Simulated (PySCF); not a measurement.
## Electronic structure of C3H6BClO2 (SMILES C[C@H]1COB(Cl)O1) in real space

```xyz
13

C     1.6079    0.2204    0.3142
C     0.2748    0.4379   -0.3876
C    -0.4576   -0.8865   -0.7347
O    -1.6720   -0.8442   -0.0060
B    -1.7209    0.3341    0.6762
Cl   -3.0262    0.7769    1.6781
O    -0.6315    1.1207    0.4744
H     2.3005   -0.2772   -0.3592
H     2.0247    1.1782    0.6130
H     1.4657   -0.3895    1.2033
H     0.4126    1.0645   -1.2760
H     0.1096   -1.7647   -0.4148
H    -0.6922   -0.9701   -1.7987
```

Geometry: GFN2-xTB.

Level of theory: PySCF, PBE0/pcSseg-1, SCF density, gas phase, non-relativistic.

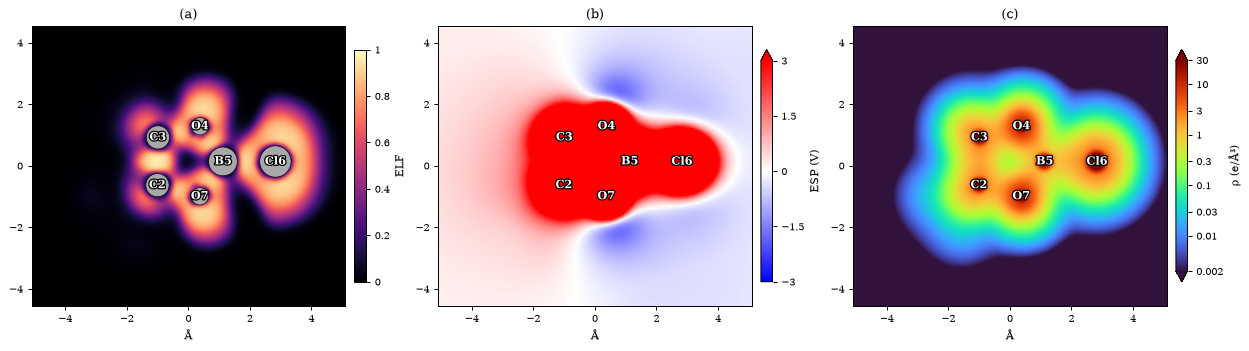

Figure 1. (a) electron localisation function; (b) molecular electrostatic potential; (c) total electron density on the plane of atoms C3, O4 and B5. Grey discs cover the atomic cores in the ELF map.

Q: Read the bonding off the picture.

A:
- The plane passes through C, O, B and Cl nuclei.
- B–O (1.36 Å): ρ is about 2.2 e/Å³ halfway; the ELF peaks at about 0.90 between the atoms; a polar covalent bond.
- C–O (1.42 Å): ρ is about 2 e/Å³ halfway, with its minimum of 1.7 e/Å³ about 0.5 Å from C; the ELF peaks at about 0.90 between the atoms (a shared but strongly polarised pair).
- B–Cl (1.70 Å): ρ is about 1.5 e/Å³ halfway; the ELF peaks at about 0.90 between the atoms, as expected for a polar covalent bond.
- The ELF also peaks beside O7, Cl6 and O4, away from the bonds: lone-pair regions.
- In this plane, outside the dense part of the molecule, the potential is most negative (−1.7 V) near O4.

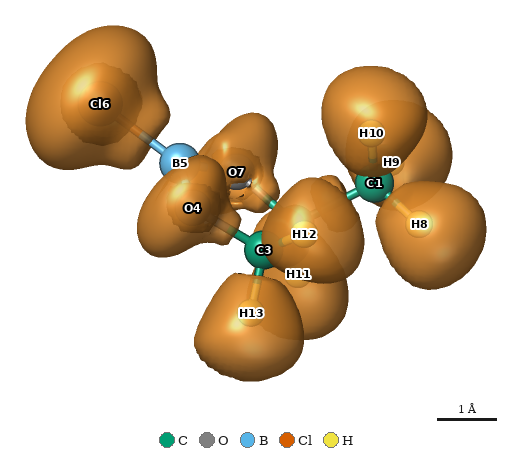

Figure 2. Isosurface of the ELF at 0.75 (orange), seen at an oblique angle. Core shells and regions of very low density are left out.

Q: Where are the electrons localised?

A: The surface consists of two regions between bonded C–C atoms (shared pairs), six regions around hydrogen nuclei, one region on Cl in which the atom's valence shell and bonds are merged and two regions on O in which the atom's valence shell and bonds are merged.

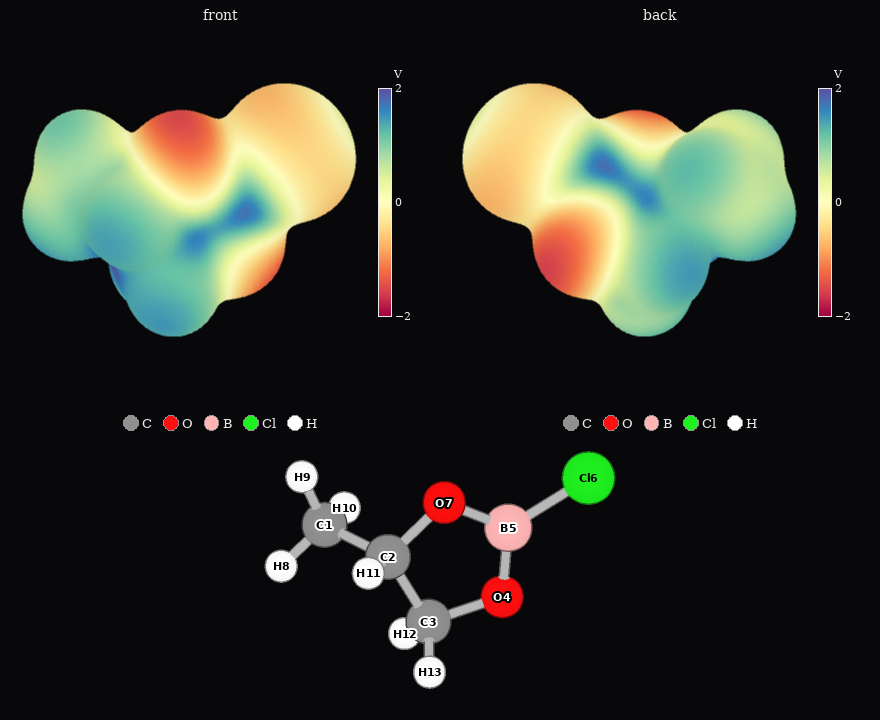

Figure 3. The molecular electrostatic potential painted on the density surface at 0.004 e/bohr³, seen from the front and from behind; red is negative and blue positive. The bare structure is drawn below in the same view.

Q: Describe the electrostatic potential map.

A: The most negative region (about −1.5 V) lies over O4 and O7, the most positive (about +1.8 V) over C2, C3 and B5. Cl6 shows a σ-hole: about +0.3 V at the tip opposite its bond, against about −0.6 V on its flanks.

Q: How polar is the molecule by this calculation?

A: Its dipole moment is 3.54 D.

Timing: the PBE0/pcSseg-1 NMR shielding run behind this (13 atoms in its input) took 76 s of wall time on one thread of Intel Xeon at 2.5 GHz, with a peak memory of 0.72 GiB. The host was shared, so the time is rough.
